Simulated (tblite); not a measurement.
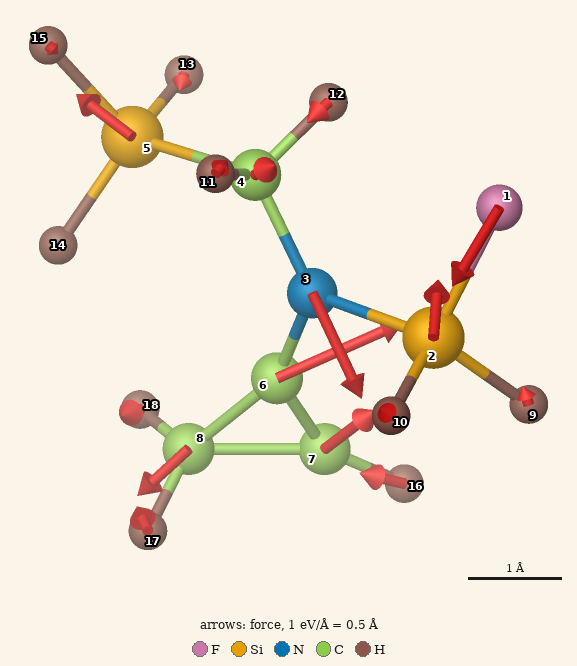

Starting geometry of C$_{4}$H$_{10}$FNSi$_{2}$ with the computed forces as red arrows. A ball-and-stick model, seen from a free direction.

All numbers below come from tblite, GFN2-xTB geometry optimisation, gas phase. 

Q: Is this structure relaxed? If not, where do the atoms go?

A: It isn't relaxed: the largest force vector, on C6, is 3.01 eV/Å. The final displacements have little in common with the starting forces (cosine between the two patterns 0.10). The atom that moves furthest after the best rigid fit is H9 (2.13 Å). Largest moves by element: H 2.13 Å, Si 0.84 Å, C 0.79 Å, F 0.60 Å, N 0.23 Å. Some distances before and after: F1–Si2 1.704 → 1.608 Å, N3–C6 1.438 → 1.351 Å, Si2–N3 1.803 → 1.728 Å, C4–Si5 1.849 → 1.912 Å. Bond angles that change, for instance: N3–C6–C8 154.6° → 142.9°, N3–C6–C7 141.8° → 152.2°, C4–N3–C6 123.7° → 115.7°. Among other motions, torsion angles change about N3–C4 by about 85°, N3–C6 by about 45°, Si2–N3 by about 40°. Over 249 geometry steps the energy falls by 108.1 kJ/mol. The run took 3.4 s on 1 thread of Arm Neoverse N1, on a shared host.
